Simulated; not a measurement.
AlH₅O₂S

Input

```
basis:
  gaussian:
    orbitals: def2-TZVPD
crystal:
  periodic: [false, false, false]
  atoms:
    - {symbol: Al, position_ang: [-0.765269, -0.830616, -0.105737]}
    - {symbol: O, position_ang: [-1.179720, 0.591293, -1.004132]}
    - {symbol: O, position_ang: [-1.575588, -1.341370, 1.337504]}
    - {symbol: S, position_ang: [1.517376, 0.111333, 1.050853]}
    - {symbol: H, position_ang: [-0.005788, -1.961875, -0.910575]}
    - {symbol: H, position_ang: [-2.226834, -0.812718, 1.825450]}
    - {symbol: H, position_ang: [-1.803857, 1.272817, -0.708056]}
    - {symbol: H, position_ang: [1.954042, -1.141454, 1.368480]}
    - {symbol: H, position_ang: [2.196227, 0.108830, -0.132427]}
hamiltonian:
  xc: pbe0
output: {forces: true, orbitals: {seedname: orbitals}}
```

Launched as:

```sh
dft run input.yaml --threads 1 --pin off --max-ram 2610MiB --events-out events.jsonl --progress --plain --runs-dir runs
```

Geometry: BLYP-D3(BJ)/def2-SVP.

The calculation used an electronic-structure code, isolated molecule in a Gaussian basis; Kohn-Sham density functional theory, functional PBE0.

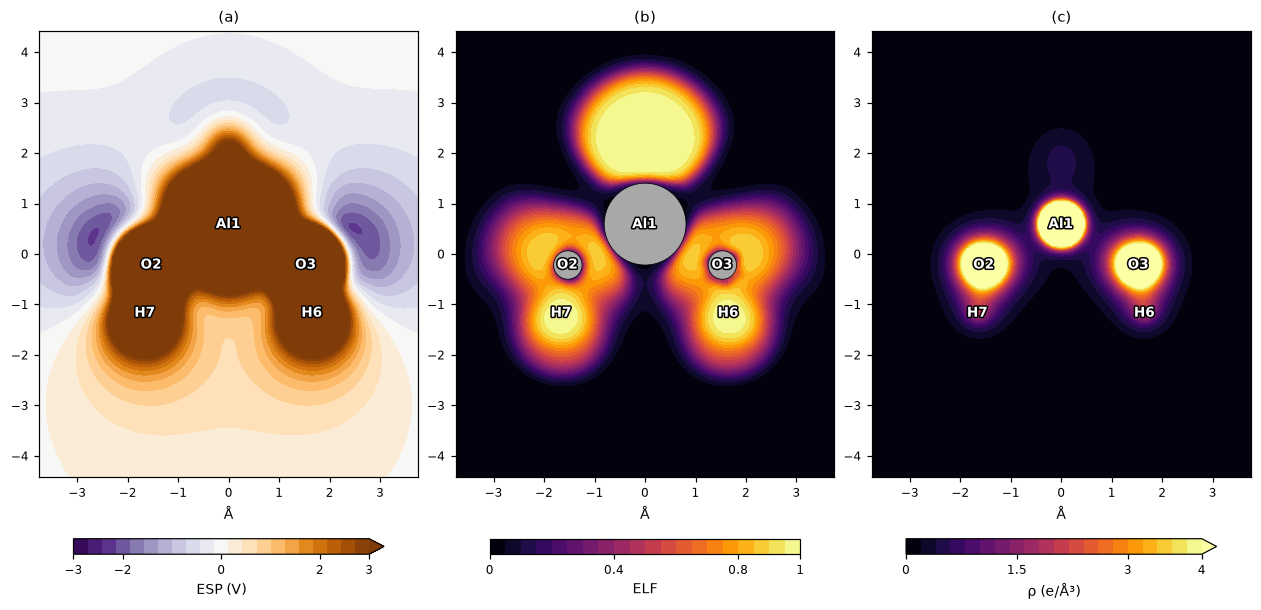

Figure 1. (a) molecular electrostatic potential; (b) ELF; (c) electron density on the plane of atoms O2, Al1 and O3. Grey discs cover the atomic cores in the ELF map.

What do the fields say about this system?

Answer. Atoms in the plane: Al, O and H.
Al–O (1.73 Å): the density is about 0.84 e/Å³ at the midpoint; the ELF peaks at about 0.85 in the valence shell of O, 0.6 Å from its nucleus, and is about 0.50 at the midpoint.
O–H (0.97 Å): ρ is about 3.6 e/Å³ halfway; the ELF climbs to about 1 towards the hydrogen, as it does in any bond to H: an ordinary covalent bond to hydrogen.
The ELF also peaks beside O3 and O2, away from the bonds: lone-pair regions.
In this plane, outside the dense part of the molecule, the potential is most negative (−2.2 V) near O2 and O3.

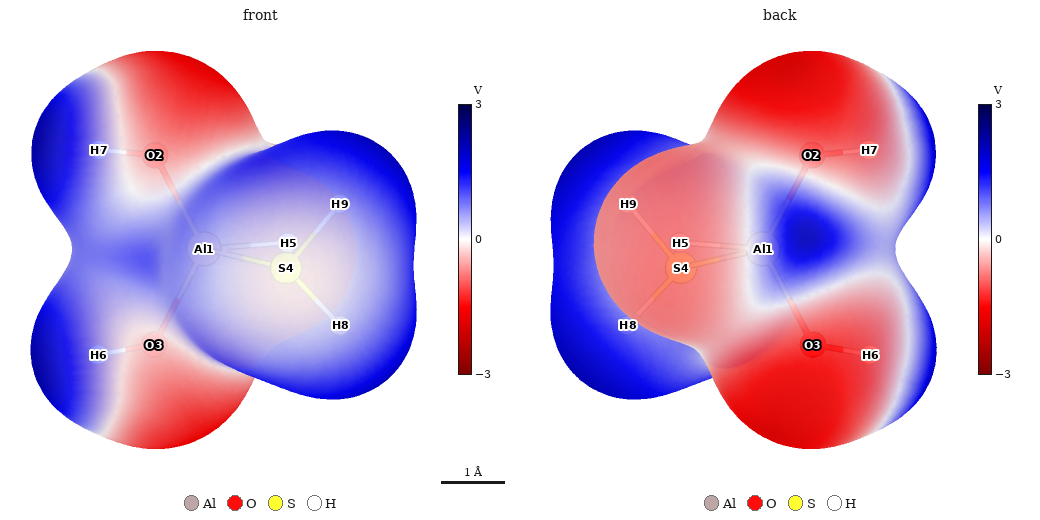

Figure 2. The electrostatic potential painted on the density surface at 0.002 e/bohr³, seen from the front and from behind; red is negative and blue positive.

Describe the electrostatic potential map.

Answer. The most negative region (about −1.8 V) lies over O2 and O3, the most positive (about +2.1 V) over H6 and H7.

How polar is the molecule by this calculation?

Answer. Its dipole moment is 2.87 D.

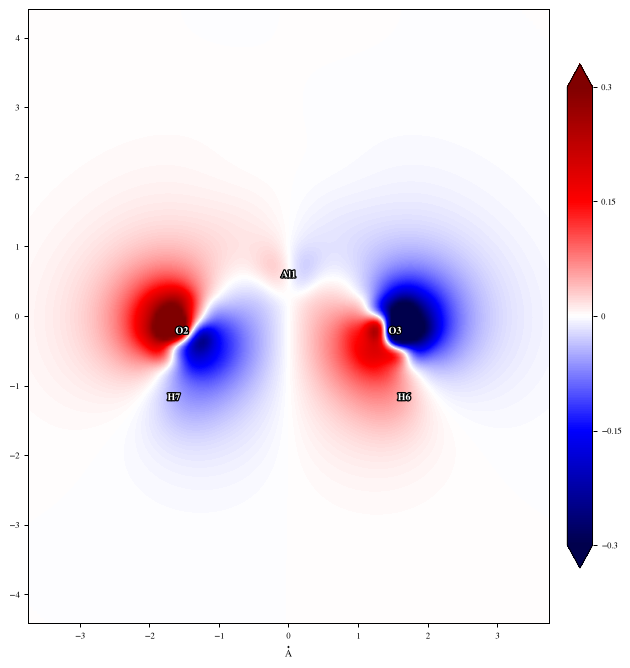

Figure 3. The HOMO−1 on the plane of atoms O2, Al1 and O3 (values in Å⁻³ᐟ²; the overall sign is arbitrary).

Where does this orbital lie, and at what energy?

Answer. By Hirshfeld shares it lies mainly on O2 (about 40 %) and O3 (about 40 %); largely a combination of lone pairs on O2 and O3. Its energy is −8.51 eV.

Time and hardware: the run behind this (9 atoms in its input) needed 32 s of wall time on one thread of AMD EPYC (Zen 3). The host was shared, and the program was a development build.
